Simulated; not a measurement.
**Run report: In8Sb7H24 (charge −1), single-point calculation**

In8Sb7H24 (In8Sb7 zinc blende ring disc), charge −1, set up with RKS TPSS/def2-SVP.

The geometry comes from this level: PBE-D4/def2-SVP.

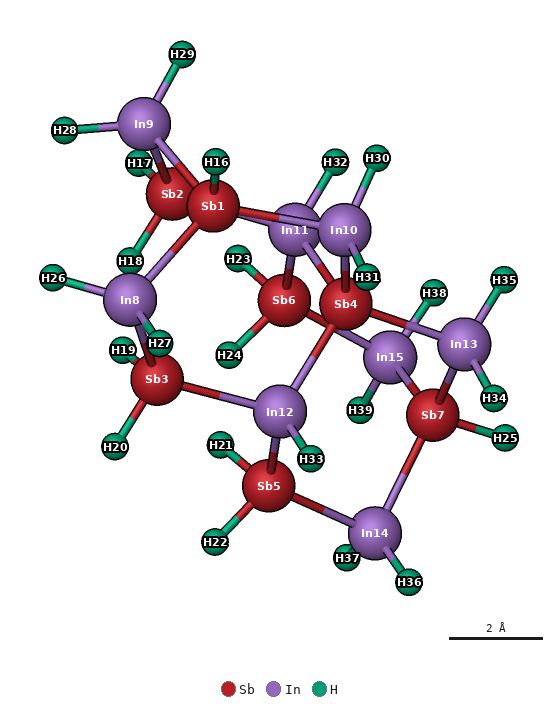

**Figure 1.** The input geometry (ball-and-stick view, seen at a tilt; atoms are numbered from 1 in the order of the input). Sticks mark near contacts. Bond lengths as drawn: H–In 1.75 Å, H–Sb 1.72 to 1.73 Å and In–Sb 2.81 to 2.94 Å.

Input:
```yaml
crystal:
  periodic: [false, false, false]
  atoms:
    - {symbol: Sb, position_ang: [-3.206170, -3.203036, 1.159984]}
    - {symbol: Sb, position_ang: [-3.341229, 0.082716, -1.459397]}
    - {symbol: Sb, position_ang: [0.076141, -3.344925, -1.455575]}
    - {symbol: Sb, position_ang: [-0.000899, 0.001069, 1.747835]}
    - {symbol: Sb, position_ang: [3.342627, -0.083228, -1.461260]}
    - {symbol: Sb, position_ang: [-0.075765, 3.344344, -1.456506]}
    - {symbol: Sb, position_ang: [3.207705, 3.202856, 1.161061]}
    - {symbol: In, position_ang: [-1.958044, -5.212534, -0.447027]}
    - {symbol: In, position_ang: [-5.204775, -1.962031, -0.464615]}
    - {symbol: In, position_ang: [-1.751069, -1.747114, 3.243813]}
    - {symbol: In, position_ang: [-1.678821, 1.682268, 0.255022]}
    - {symbol: In, position_ang: [1.677395, -1.679284, 0.254548]}
    - {symbol: In, position_ang: [1.752132, 1.746308, 3.243813]}
    - {symbol: In, position_ang: [5.205361, 1.962983, -0.466494]}
    - {symbol: In, position_ang: [1.960762, 5.210048, -0.450001]}
    - {symbol: H, position_ang: [-4.228575, -4.217660, 2.117573]}
    - {symbol: H, position_ang: [-4.073967, 1.168941, -2.583627]}
    - {symbol: H, position_ang: [-2.264681, -0.600542, -2.615578]}
    - {symbol: H, position_ang: [-0.619777, -2.268498, -2.604203]}
    - {symbol: H, position_ang: [1.158643, -4.068456, -2.589578]}
    - {symbol: H, position_ang: [2.270157, 0.596306, -2.623604]}
    - {symbol: H, position_ang: [4.079707, -1.174374, -2.578020]}
    - {symbol: H, position_ang: [-1.156435, 4.067207, -2.592818]}
    - {symbol: H, position_ang: [0.620451, 2.264729, -2.602156]}
    - {symbol: H, position_ang: [4.231101, 4.217074, 2.117958]}
    - {symbol: H, position_ang: [-2.935661, -5.677916, -1.818913]}
    - {symbol: H, position_ang: [-0.984469, -6.325020, 0.487241]}
    - {symbol: H, position_ang: [-5.654166, -2.940988, -1.840711]}
    - {symbol: H, position_ang: [-6.328890, -0.993867, 0.461111]}
    - {symbol: H, position_ang: [-2.954619, -0.757248, 4.036513]}
    - {symbol: H, position_ang: [-0.762517, -2.951816, 4.036645]}
    - {symbol: H, position_ang: [-2.737125, 2.740440, 1.163605]}
    - {symbol: H, position_ang: [2.737162, -2.736650, 1.162417]}
    - {symbol: H, position_ang: [2.955960, 0.755494, 4.034814]}
    - {symbol: H, position_ang: [0.766361, 2.952140, 4.038301]}
    - {symbol: H, position_ang: [6.329328, 0.992583, 0.457003]}
    - {symbol: H, position_ang: [5.653453, 2.941832, -1.843154]}
    - {symbol: H, position_ang: [0.989677, 6.323928, 0.485106]}
    - {symbol: H, position_ang: [2.939132, 5.672722, -1.822227]}
basis:
  gaussian: {orbitals: def2-SVP, fitting: {mean_field: def2-universal-jkfit}}
total_charge: -1
hamiltonian: {xc: {name: TPSS}, pseudopotentials: {relativity: none}}
scf: {omitted_lower_state_checks: [starts]}
output: {forces: true}
```

Run on 2 CPU threads, shared host.

Run as:
```bash
dft run in.yaml --threads 2 --pin off --events-out ev --progress --plain --max-ram 32768MiB --backend cuda --devices 0, --max-vram 18GiB
```

The program's output:
```
Error: YAML parse error: error: line 46 column 19: hamiltonian.xc: no functional is named "TPSS"; the names, which are not case-sensitive, are SVWN5, SPW92, PBE, PBE0, PBEsol, revPBE, revPBE0, RPBE, rPW86-PBE, HSE06, wPBEh, LC-wPBE, HISS, HF, BLYP, B3LYP, B3LYP5, BHLYP, CAM-B3LYP, r2SCAN, r2SCANh, r2SCAN0, r2SCAN50, B97, wB97, wB97X, wB97X-V, B97M-V, wB97M-V, B2PLYP, B2GP-PLYP, PBE0-DH, PBE-QIDH
  --> <input>:46:19
   |
44 |   gaussian: {orbitals: def2-SVP, fitting: {mean_field: def2-universal-jkfit}}
45 | total_charge: -1
46 | hamiltonian: {xc: {name: TPSS}, pseudopotentials: {relativity: none}}
   |                   ^ hamiltonian.xc: no functional is named "TPSS"; the names, which are not case-sensitive, are SVWN5, SPW92, PBE, PBE0, PBEsol, revPBE, revPBE0, RPBE, rPW86-PBE, HSE06, wPBEh, LC-wPBE, HISS, HF, BLYP, B3LYP, B3LYP5, BHLYP, CAM-B3LYP, r2SCAN, r2SCANh, r2SCAN0, r2SCAN50, B97, wB97, wB97X, wB97X-V, B97M-V, wB97M-V, B2PLYP, B2GP-PLYP, PBE0-DH, PBE-QIDH
47 | scf: {omitted_lower_state_checks: [starts]}
48 | output: {forces: true}
   |
```

Outcome:

```csv
quantity,value
outcome,refused by the program
```

What went wrong:

The input was spoiled on purpose: method. The program refused the input: “YAML parse error: error: line 46 column 19: hamiltonian.xc: no functional is named "TPSS" …”

Timing: the run behind this (39 atoms in its input) lasted 0.05 s of wall time on one NVIDIA H100 GPU, with 2 threads of AMD EPYC 7R13. The machine and GPU were shared, and the program was a development build.
